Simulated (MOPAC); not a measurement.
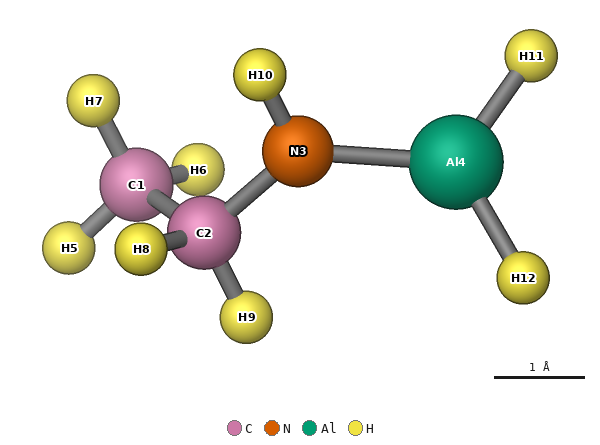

Figure 1. The input geometry (ball-and-stick view, seen at a tilt; atoms are numbered from 1 in the order of the input). Sticks mark near contacts. Bond lengths as drawn: Al–H 1.54 Å, Al–N 1.78 Å, C–C 1.53 Å, C–H 1.09 to 1.10 Å, C–N 1.46 Å and H–N 1.02 Å.

## Optimise calculation, with input and output: C2H8AlN

C2H8AlN, SMILES CC[NH][AlH2], set up with PM6, closed shell, COSMO solvent methanol (MOPAC 23.2.5).

The geometry comes from this level: GFN2-xTB.

Input (run.mop):
```
CYCLES=30 ITRY=59 BFGS EPS=32.6 GNORM=0.1 FREQ PM6 AUX(PRECISION=6) THREADS=1
job C2H8AlN
CC[NH][AlH2]
C     0.000000  0    0.000000  0    0.000000  0   0   0   0
C     1.527045  1    0.000000  0    0.000000  0   1   0   0
N     1.461739  1  112.105760  1    0.000000  0   2   1   0
Al    1.782644  1  130.958630  1 -108.185820  1   3   2   1
H     1.087325  1  110.349590  1  178.596310  1   1   2   3
H     1.088466  1  108.983680  1  120.753420  1   1   5   2
H     1.088380  1  108.683520  1  117.982370  1   1   5   6
H     1.097426  1  110.338770  1  129.729890  1   2   3   4
H     1.094046  1  107.990420  1  117.222130  1   2   8   3
H     1.018612  1  108.865360  1 -173.929890  1   3   2   9
H     1.541731  1  120.843320  1  -39.846370  1   4   3  10
H     1.543131  1  117.328490  1  179.015980  1   4  11   3
```

Machine: 1 thread of Arm Neoverse N1, 98 GiB of memory available, shared host.

Run as:
```bash
mopac run.mop
```

What the program printed:
```
MOPAC v23.2.5
PM6 CALCULATION RESULTS

 *  PM6        - The PM6 Hamiltonian to be used
 *  EPS=32.6   - USE COSMO IMPLICIT SOLVATION MODEL
 *  BFGS       - USE THE BFGS GEOMETRY OPTIMIZER
 *  THREADS=1  - MULTI-THREADING NOT USED
 *  CYCLES=    - DO A MAXIMUM OF 30 STEPS
 *  GNORM      - EXIT WHEN GRADIENT NORM DROPS BELOW 0.100
 *  ITRY=      - DO A MAXIMUM OF    59 ITERATIONS FOR SCF
 *  AUX        - OUTPUT AUXILIARY INFORMATION

          UNRECOGNIZED KEY-WORDS: (FREQ)

          IF THESE ARE DEBUG KEYWORDS, ADD THE KEYWORD "DEBUG".
 *
 *  Errors detected in keywords.  Job stopped here to avoid wasting time.
 *

 *                                                                            *
 *     Error and normal termination messages reported in this calculation     *
 *                                                                            *
 * UNRECOGNIZED KEY-WORDS: (FREQ)                                             *
 * IF THESE ARE DEBUG KEYWORDS, ADD THE KEYWORD "DEBUG".                      *
 * JOB ENDED NORMALLY                                                         *
 *                                                                            *

 TOTAL JOB TIME:             0.00 SECONDS

 == MOPAC DONE ==
```

Outcome:

- outcome: refused by the program

Some settings of this run were drawn to be unusual or wrong. The program refused the input: “UNRECOGNIZED KEY-WORDS: (FREQ)”
